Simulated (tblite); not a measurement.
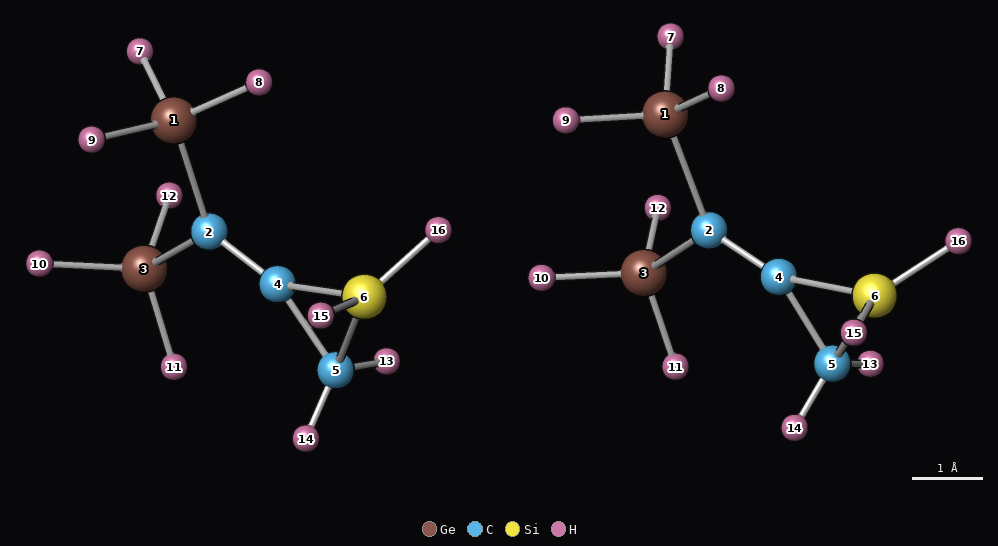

Two geometries of C₃H₁₀Ge₂Si, drawn at one scale. One is the start of a relaxation, the other its converged end. A ball-and-stick model, seen from a free direction.

All numbers below come from tblite 0.8.0, GFN2-xTB geometry optimisation, gas phase. 

Question: Which one is relaxed?

Answer: The right one is the relaxed one. The largest move after the best rigid fit is that of H9, 0.75 Å. By element the largest moves are H 0.75 Å, C 0.18 Å, Si 0.16 Å, Ge 0.14 Å. Among the contacts that change: Ge1–H9 1.567 → 1.498 Å, Ge3–H10 1.564 → 1.498 Å, C5–Si6 1.853 → 1.903 Å, Ge1–H7 1.540 → 1.498 Å. Among the angles between lasting bonds that change: C2–C4–C5 148.9° → 137.7°, C2–C4–Si6 144.8° → 154.3°, Si6–C5–H13 112.0° → 121.4°. Among other motions, torsion angles change about Ge1–C2 by about 25°. After 100 geometry steps the energy has fallen by 11.8 kcal/mol. Cost: 1.2 s on 1 thread of Arm Neoverse N1, on a shared host.
